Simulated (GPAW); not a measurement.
## P4: geometry relaxation

P4, computed with SVWN5/plane waves, RKS, scalar-relativistic datasets (GPAW 26.7.0).

The geometry comes from this level: PBE0-D4/def2-TZVP.

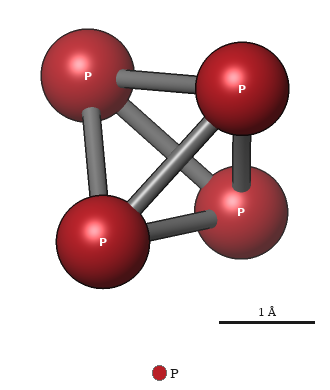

Fig. 1: The starting structure (ball-and-stick view, seen at a tilt). Bond lengths as drawn: P–P 2.18 Å.

### Summary

| quantity | value |
| --- | --- |
| outcome | converged |
| energy relative to the program's reference atoms | −22.2329 eV |
| largest force | 0.003 eV/Å |
| HOMO | −6.74 eV |
| LUMO | −1.75 eV |
| dipole moment | 0.01 D |
| hardware | 1 thread of Arm Neoverse V2, 24 GiB of memory available, shared host |
| wall time | 18 s |
| peak memory | 0.38 GiB |

### Notes

Further notes kept with the run: datasets made with stock radii, not tested.

### The input (calc.py)
```python
from ase import Atoms
from ase.io import write
from ase.optimize import LBFGSLineSearch
from gpaw import GPAW, PW, setup_paths
from gpaw.atom.configurations import parameters
from gpaw.atom.generator import Generator

atoms = Atoms(['P', 'P', 'P', 'P'],
    positions=[[ -0.724800,  -0.100000,   1.119400],
               [  1.294900,   0.109800,   0.315700],
               [ -0.185000,  -1.091700,  -0.749800],
               [ -0.385100,   1.081900,  -0.685200]])
atoms.set_cell([13.0, 13.0, 13.0])
atoms.center()

for symbol in ['P']:
    Generator(symbol, xcname='LDA_X+LDA_C_VWN', scalarrel=True, nofiles=True, txt=None).run(**parameters[symbol])
setup_paths.insert(0, '.')

calc = GPAW(mode=PW(340), xc='LDA_X+LDA_C_VWN', maxiter=100, txt='mol.txt')
atoms.calc = calc

opt = LBFGSLineSearch(atoms, trajectory='mol.traj')
converged = opt.run(fmax=0.01, steps=60)
print('Converged:', converged)
print(f'Final energy            {atoms.get_potential_energy():.5f} eV')
print(f'r(P3-P2)                {atoms.get_distance(3, 2):.4f} Ang')
print(f'r(P1-P0)                {atoms.get_distance(1, 0):.4f} Ang')
write('relaxed.xyz', atoms)
```

Run as:
```bash
python calc.py > calc.log
```

### What the program printed
```
Step     Time          Energy          fmax
LBFGSLineSearch:    0 00:00:00      -22.230977        0.205458
LBFGSLineSearch:    1 00:00:05      -22.232613        0.076144
LBFGSLineSearch:    2 00:00:10      -22.232874        0.002573
Converged: True
Final energy            -22.23287 eV
r(P3-P2)                2.1913 Ang
r(P1-P0)                2.1914 Ang
```

### Trajectory as extended XYZ (Å, eV, eV/Å), 3 frames, from step=0 to step=2
```
4
Properties=species:S:1:pos:R:3:forces:R:3 step=0 energy=-22.23098
P     5.4901    6.4049    7.4346   -0.1106  -0.0152   0.1719
P     7.5099    6.6147    6.6309    0.1969   0.0169   0.0482
P     6.0300    5.4132    5.5654   -0.0280  -0.1679  -0.1151
P     5.8299    7.5868    5.6300   -0.0584   0.1660  -0.1047
4
Properties=species:S:1:pos:R:3:forces:R:3 step=1 energy=-22.23261
P     5.4886    6.4047    7.4371   -0.0409  -0.0058   0.0635
P     7.5127    6.6149    6.6316    0.0723   0.0060   0.0178
P     6.0296    5.4108    5.5638   -0.0105  -0.0623  -0.0425
P     5.8290    7.5892    5.6285   -0.0216   0.0611  -0.0386
4
Properties=species:S:1:pos:R:3:forces:R:3 step=2 energy=-22.23287
P     5.4876    6.4046    7.4385   -0.0009   0.0003   0.0021
P     7.5143    6.6151    6.6320    0.0021   0.0007   0.0004
P     6.0293    5.4094    5.5628    0.0001  -0.0018  -0.0015
P     5.8285    7.5906    5.6276   -0.0001   0.0023  -0.0011
```

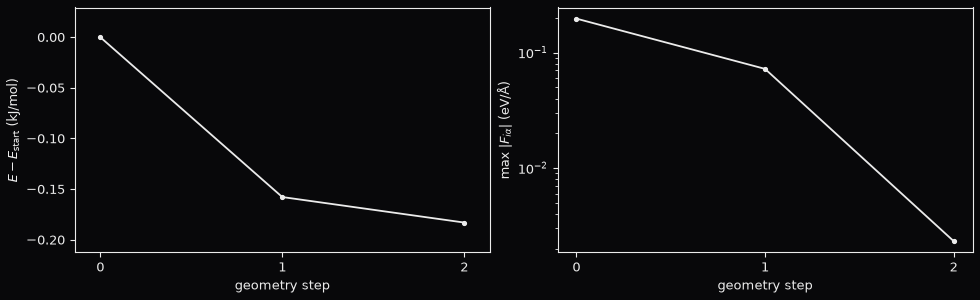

Fig. 2: Progress of the relaxation, step by step (steps are counted from 0). The energy falls by 0.18 kJ/mol in 2 geometry steps. The largest force component goes from 0.2 to 0.0023 eV/Å. The largest moves after the best rigid fit, 0.005 Å, are those of P1, P2, P3 and P4. Distances before and after: P1–P2 2.184 → 2.191 Å. (Atoms are counted from 1 in the order of the input.)

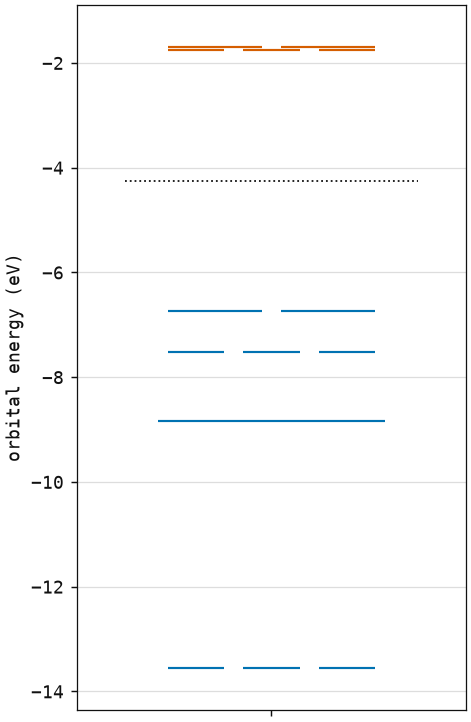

Fig. 3: Orbital energies near the frontier; the dotted line parts filled from empty levels, and levels within 0.02 eV of each other stand side by side. Highest filled −6.74 eV, lowest empty −1.75 eV, 4.99 eV apart.
